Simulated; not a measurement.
# F3H4NOZr: the cost of one run

All numbers below are computed with an electronic-structure code (RKS PBE-D4/def2-SVP).

### 1 The starting structure

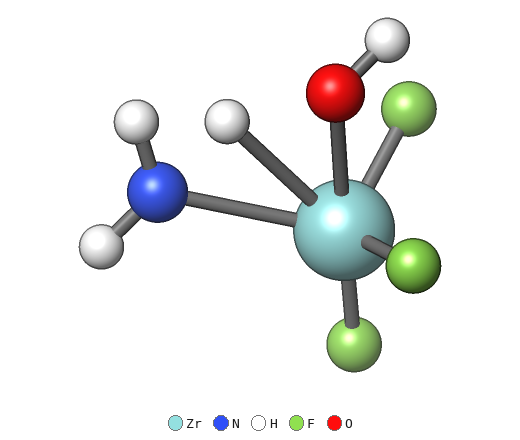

The starting structure, seen from a chosen angle (zirconium light teal, nitrogen blue, hydrogen white, fluorine green, oxygen red).

Structure file:

```xyz
10

Zr    0.0000    0.0000    0.0000
N     0.0000    0.0000    2.5600
H    -0.8770   -0.2713    3.0900
H     0.8770    0.2713    3.0900
F     1.8671    0.0000   -0.6593
F    -0.9326    1.6157   -0.6593
F    -0.9326   -1.6157   -0.6593
O    -2.2491    0.0072    0.7473
H    -2.7960   -0.6214    0.1765
H    -1.4112    0.0045    1.9994
```

### 2 Pulling towards end A

Springs on the bonds that form and break draw the guess towards this end; the thresholds are loose.

input.yaml

```yaml
crystal:
  periodic: [false, false, false]
  atoms:
    - { symbol: Zr, position_ang: [0.0, 0.0, 0.0] }
    - { symbol: "N", position_ang: [0.0, 0.0, 2.56] }
    - { symbol: H, position_ang: [-0.877, -0.2713, 3.09] }
    - { symbol: H, position_ang: [0.877, 0.2713, 3.09] }
    - { symbol: F, position_ang: [1.8671, 0.0, -0.6593] }
    - { symbol: F, position_ang: [-0.9326, 1.6157, -0.6593] }
    - { symbol: F, position_ang: [-0.9326, -1.6157, -0.6593] }
    - { symbol: O, position_ang: [-2.2491, 0.0072, 0.7473] }
    - { symbol: H, position_ang: [-2.796, -0.6214, 0.1765] }
    - { symbol: H, position_ang: [-1.4112, 0.0045, 1.9994] }
basis:
  gaussian: { orbitals: def2-SVP }
hamiltonian:
  xc: pbe
  dispersion: d4
relax:
  f_tol: 0.15
  max_steps: 25
  restrain:
    - { distance: [0, 7], at: 3.27, k: 30.0 }
    - { distance: [9, 1], at: 2.26, k: 30.0 }
    - { distance: [0, 1], at: 2.21, k: 30.0 }
    - { distance: [9, 7], at: 1.01, k: 30.0 }
```

Started as:

```console
dft run input.yaml --threads 4 --pin off --max-ram 5120MiB --backend cpu --events-out ev --progress --plain --runs-dir out
```

Q: Estimate wall time and peak memory on 4 threads of Arm Neoverse V2, shared host.

About 32 s, with a peak of 0.17 GiB.
